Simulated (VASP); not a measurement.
# GaP(110): relaxation, ionisation energy and affinity, part 2 of 4

Aim: ionisation energy and electron affinity of GaP(110), from a slab and a bulk run lined up through core potentials. The crystal is strained by +4 % in the plane, against this functional's own lattice.

VASP 6.6.1, plane waves and PAW; the level of theory is named at each step.

So far, gap on the k-mesh (eV): step 3 (band edges of the bulk) 1.52.

## 4. Relax the strained bulk along the normal

This step: PBE; plane waves and PAW (Ga, P); invented cell (VASP 6.6.1).

System of this step: GaP. It takes space group Imm2 (No. 44, orthorhombic). The conventional cell has a = 3.913 Å, b = 4.070 Å, c = 5.755 Å, α = 90.00°, β = 90.00°, γ = 90.00°. Ga has 4 P at 2.43 to 2.49 Å nearest. Nearest to P lie 4 Ga at 2.43 to 2.49 Å. Farther neighbours are not listed.

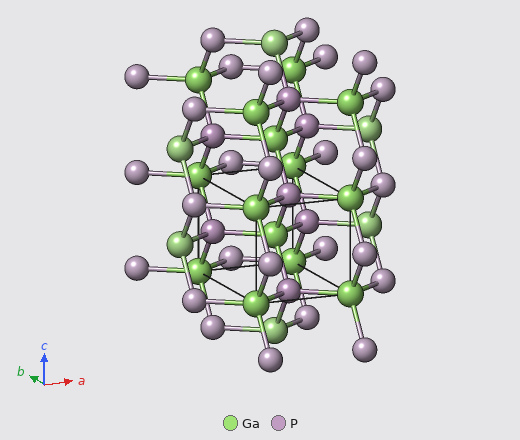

The cell of this step (gallium green, phosphorus pink). 1×1×2 cells are drawn. Some periodic images of atoms are drawn too.

With the plane strained, the crystal finds a new spacing along the normal.

INCAR reads:

```
SYSTEM = GaP
PREC = Accurate
ENCUT = 420
EDIFF = 1E-06
NELM = 120
ISMEAR = 0
SIGMA = 0.03
LREAL = .FALSE.
ALGO = Normal
GGA = PE
NBANDS = 14
LORBIT = 11
LWAVE = .FALSE.
LCHARG = .FALSE.
KPAR = 4
IBRION = 2
NSW = 30
ISIF = 3
EDIFFG = -0.01
POTIM = 0.4
LATTICE_CONSTRAINTS = .FALSE. .FALSE. .TRUE.
```

POSCAR reads:

```
GaP
1.0
    4.0695860214      0.0000000000      0.0000000000
    0.0000000000      5.7552637447      0.0000000000
    0.0000000000      0.0000000000      3.9130634821
Ga P
2 2
Direct
    0.0000000000      0.0000000000      0.0000000000
    0.5000000000      0.5000000000      0.5000000000
    0.0000000000      0.7500000000      0.5000000000
    0.5000000000      0.2500000000      0.0000000000
```

KPOINTS reads:

```
Automatic mesh
0
Gamma
7 5 7
0 0 0
```

The projector-augmented-wave data sets are Ga and P (PBE family, release 64).

On the command line:

```console
> mpirun -np 4 vasp_std
```

The program printed:

```text
[banner, memory and clock lines left out]
running    4 mpi-ranks, on    1 nodes
 distrk:  each k-point on    1 cores,    4 groups
 distr:  one band on    1 cores,    1 groups

 POSCAR found type information on POSCAR GaP
 POSCAR found :  2 types and       4 ions
 LDA part: xc-table for (Slater+PW92), standard interpolation
 POSCAR, INCAR and KPOINTS ok, starting setup
 FFT: planning ... GRIDC
 FFT: planning ... GRID_SOFT
 FFT: planning ... GRID
 WAVECAR not read
 entering main loop
       N       E                     dE             d eps       ncg     rms          rms(c)
DAV:   1     0.390039355658E+02    0.39004E+02   -0.53801E+03  1344   0.801E+02
DAV:   2    -0.154010714183E+02   -0.54405E+02   -0.49672E+02  1806   0.131E+02
DAV:   3    -0.185045217705E+02   -0.31035E+01   -0.30821E+01  1788   0.323E+01
DAV:   4    -0.185447463599E+02   -0.40225E-01   -0.40206E-01  1602   0.441E+00
DAV:   5    -0.185455731789E+02   -0.82682E-03   -0.82664E-03  1800   0.634E-01    0.615E+00
DAV:   6    -0.181153744446E+02    0.43020E+00   -0.61730E-01  1440   0.383E+00    0.373E+00
DAV:   7    -0.180587910463E+02    0.56583E-01   -0.25169E-01  1740   0.245E+00    0.139E+00
DAV:   8    -0.180561568521E+02    0.26342E-02   -0.24942E-02  1566   0.862E-01    0.160E-01
DAV:   9    -0.180563208621E+02   -0.16401E-03   -0.18355E-03  1716   0.276E-01    0.880E-02
DAV:  10    -0.180566939343E+02   -0.37307E-03   -0.62921E-04  1458   0.154E-01    0.351E-02
DAV:  11    -0.180566967825E+02   -0.28482E-05   -0.23183E-05  1810   0.280E-02    0.166E-02
DAV:  12    -0.180566991461E+02   -0.23637E-05   -0.32764E-06  1548   0.109E-02    0.117E-02
DAV:  13    -0.180567012988E+02   -0.21527E-05   -0.28856E-06  1604   0.993E-03    0.134E-03
DAV:  14    -0.180567012077E+02    0.91060E-07   -0.22055E-07   846   0.271E-03
   1 F= -.18056701E+02 E0= -.18056701E+02  d E =-.180567E+02
 curvature:   0.00 expect dE= 0.000E+00 dE for cont linesearch  0.000E+00
 trial: gam= 0.00000 g(F)=  0.431E-02 g(S)=  0.126E-01 ort = 0.000E+00 (trialstep = 0.100E+01)
 search vector abs. value=  0.169E-01
 bond charge predicted
       N       E                     dE             d eps       ncg     rms          rms(c)
DAV:   1    -0.180744279632E+02   -0.17727E-01   -0.20072E-01  1452   0.247E+00    0.365E-01
DAV:   2    -0.180702731375E+02    0.41548E-02   -0.10488E-02  1698   0.602E-01    0.212E-01
DAV:   3    -0.180687321486E+02    0.15410E-02   -0.41045E-03  1698   0.333E-01    0.539E-02
DAV:   4    -0.180686863659E+02    0.45783E-04   -0.32606E-04  1608   0.109E-01    0.498E-02
DAV:   5    -0.180686727530E+02    0.13613E-04   -0.58351E-05  1698   0.429E-02    0.208E-02
DAV:   6    -0.180686742695E+02   -0.15165E-05   -0.75555E-06  1536   0.157E-02    0.851E-03
DAV:   7    -0.180686752573E+02   -0.98776E-06   -0.83909E-07   972   0.589E-03
   2 F= -.18068675E+02 E0= -.18068675E+02  d E =-.119740E-01
[...]
3 F= -.18071054E+02 E0= -.18071054E+02  d E =-.143533E-01
[...]
4 F= -.18072355E+02 E0= -.18072355E+02  d E =-.130018E-02
 trial-energy change:   -0.001300  1 .order   -0.001307   -0.002390   -0.000224
 step:   1.2472(harm=  1.2447)  dis= 0.00580  next Energy=   -18.072366 (dE=-0.131E-02)
 bond charge predicted
       N       E                     dE             d eps       ncg     rms          rms(c)
DAV:   1    -0.180723630385E+02   -0.83214E-05   -0.42967E-04  1464   0.116E-01    0.129E-02
DAV:   2    -0.180723658485E+02   -0.28100E-05   -0.33724E-05  1656   0.360E-02    0.363E-03
DAV:   3    -0.180723655452E+02    0.30329E-06   -0.41604E-07   870   0.530E-03
   5 F= -.18072366E+02 E0= -.18072366E+02  d E =-.131106E-02
 curvature:  -0.68 expect dE=-0.746E-05 dE for cont linesearch -0.174E-08
 trial: gam= 0.02562 g(F)=  0.336E-06 g(S)=  0.106E-04 ort =-0.244E-05 (trialstep = 0.115E+01)
 search vector abs. value=  0.123E-04
 reached required accuracy - stopping structural energy minimisation
```

The job ended after 15 s (4 MPI ranks of Intel Xeon 6975P-C (Granite Rapids), shared host; peak memory 0.8 GiB).

From OUTCAR (step 4):

```text
  LATTYP: Found a simple orthorhombic cell.
 ALAT       =     3.9130634821
 B/A-ratio  =     1.0400000000
 C/A-ratio  =     1.4707821049

 Subroutine GETGRP returns: Found  4 space group operations
 (whereof  4 operations were pure point group operations)

The static configuration has the point symmetry C_2v.

 Found     48 irreducible k-points:

   k-points           NKPTS =     48   k-points in BZ     NKDIM =     48   number of bands    NBANDS=     14

   dimension x,y,z NGX =    28 NGY =   40 NGZ =   28
   dimension x,y,z NGXF=    56 NGYF=   80 NGZF=   56

   ENCUT  =  420.0 eV  30.87 Ry    5.56 a.u.   6.80  9.62  6.54*2*pi/ulx,y,z

   NELECT =      16.0000    total number of electrons

 E-fermi :   2.8608

 k-point     1 :       0.0000    0.0000    0.0000
  band No.  band energies     occupation
    ...
      4      -0.0428      2.00000
      5       0.5457      2.00000
      6       2.2986      2.00000
      7       2.3188      2.00000
      8       2.6705      2.00000
      9       3.3773      0.00000
     10       4.0586      0.00000
     11       4.8904      0.00000
     12       6.0426      0.00000
     13       6.5004      0.00000
    ...

 k-point     2 :       0.1429    0.0000    0.0000
  band No.  band energies     occupation
    ...
      4      -0.5721      2.00000
      5       0.6614      2.00000
      6       0.8891      2.00000
      7       1.8524      2.00000
      8       2.6044      2.00000
      9       4.5657      0.00000
     10       4.9997      0.00000
     11       5.1419      0.00000
     12       6.2238      0.00000
     13       6.8188      0.00000
    ...

  Total       -3.7387627     -3.1340110     -0.0331275      0.0000000      0.0000000      0.0000000
  in kB      -66.4866452    -55.7323080     -0.5891092      0.0000000      0.0000000      0.0000000
  external PRESSURE =     -40.9360208 kB  Pullay stress =       0.0000000 kB

  energy-cutoff  :      420.00
  volume of cell :       90.10
      direct lattice vectors                 reciprocal lattice vectors
     4.069586021  0.000000000  0.000000000     0.245725240  0.000000000  0.000000000
     0.000000000  5.755263745  0.000000000     0.000000000  0.173753983  0.000000000
     0.000000000  0.000000000  3.846702551     0.000000000  0.000000000  0.259962913

 POSITION                                       TOTAL-FORCE (eV/Angst)
 -----------------------------------------------------------------------------------
      0.00000      0.01638      0.00000         0.000000      0.001476      0.000000
      2.03479      2.89401      1.92335         0.000000      0.001476      0.000000
      0.00000      4.30007      1.92335         0.000000     -0.001476      0.000000
      2.03479      1.42243      0.00000        -0.000000     -0.001476      0.000000
 -----------------------------------------------------------------------------------
    total drift:                               -0.000000     -0.000107      0.000001

  FREE ENERGIE OF THE ION-ELECTRON SYSTEM (eV)
  ---------------------------------------------------
  free  energy   TOTEN  =       -18.0723655452 eV

  energy  without entropy=      -18.0723655452  energy(sigma->0) =      -18.07236555

 total charge
# of ion       s       p       d       tot
------------------------------------------
    1        1.060   1.115   0.134   2.309
    2        1.060   1.115   0.134   2.309
    3        1.031   1.463   0.000   2.494
    4        1.031   1.463   0.000   2.494
--------------------------------------------------
tot          4.183   5.155   0.268   9.606

[... 1 part as in an earlier step ...]

[... 7 further parts left out ...]
```

The run keeps the 4 symmetry operations of its start, so it cannot find a distortion of lower symmetry.

The steps of the relaxation:

| step | energy less that of the first step (eV) | largest force (eV/Å) | pressure (GPa) | volume (Å³) |
| --- | --- | --- | --- | --- |
| 1 | 0.0000 | 0.1671 | -5.00 | 91.65 |
| 2 | -0.0120 | 0.1277 | -4.38 | 90.64 |
| 3 | -0.0144 | 0.1039 | -3.97 | 89.99 |
| 4 | -0.0157 | 0.0113 | -4.08 | 90.09 |
| 5 | -0.0157 | 0.0015 | -4.09 | 90.10 |

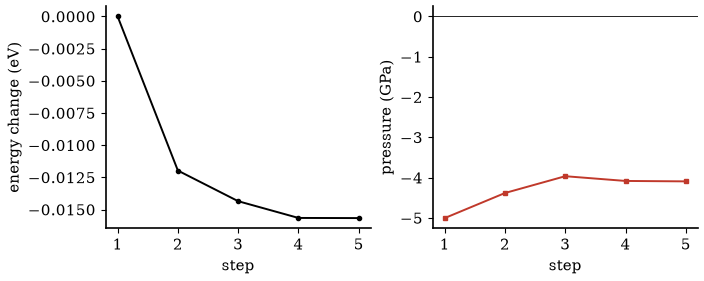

Energy and pressure along the relaxation.

| cell as run | before | after | change |
| --- | --- | --- | --- |
| a (Å) | 4.070 | 4.070 | -0.0 % |
| b (Å) | 5.755 | 5.755 | -0.0 % |
| c (Å) | 3.913 | 3.847 | -1.7 % |
| volume (Å³/atom) | 22.91 | 22.52 | -1.7 % |

The atoms that moved most (Å, as changes of fractional coordinates times the final cell):

| atom | dx | dy | dz | length |
| --- | --- | --- | --- | --- |
| P3 | 0.000 | -0.016 | 0.000 | 0.016 |
| Ga2 | 0.000 | 0.016 | 0.000 | 0.016 |
| Ga1 | 0.000 | 0.016 | 0.000 | 0.016 |
| P4 | 0.000 | -0.016 | 0.000 | 0.016 |

Final coordinates:

```xyz
4
Lattice="4.0696 0.0000 0.0000 0.0000 5.7553 0.0000 0.0000 0.0000 3.8467" Properties=species:S:1:pos:R:3 pbc="T T T"
Ga    0.0000    0.0164    0.0000
Ga    2.0348    2.8940    1.9234
P     0.0000    4.3001    1.9234
P     2.0348    1.4224    0.0000
```

This step gave:

| Property | Result |
| --- | --- |
| electronic cycles | 35 |
| electrons | 16 |
| free energy (TOTEN) | -18.07 eV |
| Fermi energy | 2.861 eV |
| gap on the k-mesh | 0.7068 eV |

The run ended after 5 ionic steps, 0.016 eV below its first step, once forces and stress met EDIFFG = -0.01.

No direct gap is given, since this cell folds other wave vectors onto the zone centre.

## 5. Band edges of the strained bulk

The strained bulk gives the band edges and core potentials for the line-up.

INCAR reads:

```
SYSTEM = GaP
PREC = Normal
ENCUT = 320
EDIFF = 1E-06
NELM = 120
ISMEAR = 0
SIGMA = 0.03
LREAL = .FALSE.
ALGO = Normal
GGA = PE
NBANDS = 14
LORBIT = 11
LWAVE = .FALSE.
LCHARG = .FALSE.
KPAR = 4
```

POSCAR reads:

```
GaP
1.0
    4.0695860214      0.0000000000      0.0000000000
    0.0000000000      5.7552637447      0.0000000000
    0.0000000000      0.0000000000      3.8467025508
Ga P
2 2
Direct
    0.0000000000      0.0028465555      0.0000000000
    0.5000000000      0.5028465555      0.5000000000
    0.0000000000      0.7471534445      0.5000000000
    0.5000000000      0.2471534445      0.0000000000
```

KPOINTS reads:

```
Automatic mesh
0
Gamma
11 8 11
0 0 0
```

On the command line:

```console
> mpirun -np 4 vasp_std
```

The program printed:

```text
[... set-up lines as in an earlier step ...]
 entering main loop
       N       E                     dE             d eps       ncg     rms          rms(c)
DAV:   1     0.315326808442E+02    0.31533E+02   -0.47055E+03  5040   0.658E+02
DAV:   2    -0.159765742815E+02   -0.47509E+02   -0.43595E+02  6866   0.119E+02
DAV:   3    -0.185442502243E+02   -0.25677E+01   -0.25504E+01  6690   0.284E+01
DAV:   4    -0.185759428253E+02   -0.31693E-01   -0.31677E-01  6060   0.384E+00
DAV:   5    -0.185765719237E+02   -0.62910E-03   -0.62897E-03  6714   0.526E-01    0.631E+00
DAV:   6    -0.181386337138E+02    0.43794E+00   -0.61710E-01  5508   0.384E+00    0.384E+00
DAV:   7    -0.180777261469E+02    0.60908E-01   -0.26103E-01  6404   0.251E+00    0.141E+00
DAV:   8    -0.180748791308E+02    0.28470E-02   -0.26127E-02  5904   0.881E-01    0.163E-01
DAV:   9    -0.180750300208E+02   -0.15089E-03   -0.18469E-03  6510   0.277E-01    0.880E-02
DAV:  10    -0.180753796720E+02   -0.34965E-03   -0.58725E-04  5568   0.149E-01    0.326E-02
DAV:  11    -0.180753830576E+02   -0.33856E-05   -0.25208E-05  6762   0.297E-02    0.179E-02
DAV:  12    -0.180753847238E+02   -0.16662E-05   -0.31024E-06  5764   0.105E-02    0.134E-02
DAV:  13    -0.180753871215E+02   -0.23976E-05   -0.31607E-06  6052   0.104E-02    0.176E-03
DAV:  14    -0.180753871859E+02   -0.64483E-07   -0.35528E-07  3318   0.354E-03
   1 F= -.18075387E+02 E0= -.18075387E+02  d E =-.262991E-15
```

It took 7.6 s on 4 MPI ranks; peak memory 0.83 GiB; 28 s of CPU time.

From OUTCAR (step 5):

```text
   k-points           NKPTS =    180   k-points in BZ     NKDIM =    180   number of bands    NBANDS=     14

   ENCUT  =  320.0 eV  23.52 Ry    4.85 a.u.   5.94  8.39  5.61*2*pi/ulx,y,z

   NELECT =      16.0000    total number of electrons

 E-fermi :   2.8188

 k-point     1 :       0.0000    0.0000    0.0000
  band No.  band energies     occupation
    ...
      4      -0.0437      2.00000
      5       0.5446      2.00000
      6       2.2979      2.00000
      7       2.3175      2.00000
      8       2.6691      2.00000
      9       3.3765      0.00000
     10       4.0592      0.00000
     11       4.8904      0.00000
     12       6.0442      0.00000
     13       6.5019      0.00000
    ...

  Total       -3.7607177     -3.1261208     -0.0668079      0.0000000      0.0000000      0.0000000
  in kB      -66.8770710    -55.5919970     -1.1880491      0.0000000      0.0000000      0.0000000
  external PRESSURE =     -41.2190390 kB  Pullay stress =       0.0000000 kB

 POSITION                                       TOTAL-FORCE (eV/Angst)
 -----------------------------------------------------------------------------------
      0.00000      0.01638      0.00000        -0.000000      0.001718     -0.000000
      2.03479      2.89401      1.92335        -0.000000      0.001718     -0.000000
      0.00000      4.30007      1.92335         0.000000     -0.001718      0.000000
      2.03479      1.42243      0.00000         0.000000     -0.001718      0.000000
 -----------------------------------------------------------------------------------
    total drift:                               -0.000000     -0.000764      0.000003

  FREE ENERGIE OF THE ION-ELECTRON SYSTEM (eV)
  ---------------------------------------------------
  free  energy   TOTEN  =       -18.0753871859 eV

  energy  without entropy=      -18.0753871859  energy(sigma->0) =      -18.07538719

[... 1 part as in an earlier step ...]

[... 14 further parts left out ...]
```

Numbers from this step:

```yaml
electronic_cycles: 14
free_energy_toten: -18.08 eV
fermi_energy: 2.819 eV
gap_on_the_k_mesh: 0.7074 eV
```

No direct gap is given, since this cell folds other wave vectors onto the zone centre.

(Continued in part 3 of 4.)

[Lines on the potential files, build, host, timing and source positions are cut from VASP's logs without a mark.]

[Logs are printed without paths, hosts, clocks, repeated set-up lines and the standing remarks that a program may print on its own settings, such as how far it seeks lower states.]

[Hosts, paths, dates, database ids (printed as entryN), source tags and the programs' standing remarks are cut or masked in the printed files.]

[Runs that stopped without an error message from VASP are left out.]

[In band tables of VASP the shares of atoms and orbitals are scaled to a sum of 1 inside the atoms' spheres.]
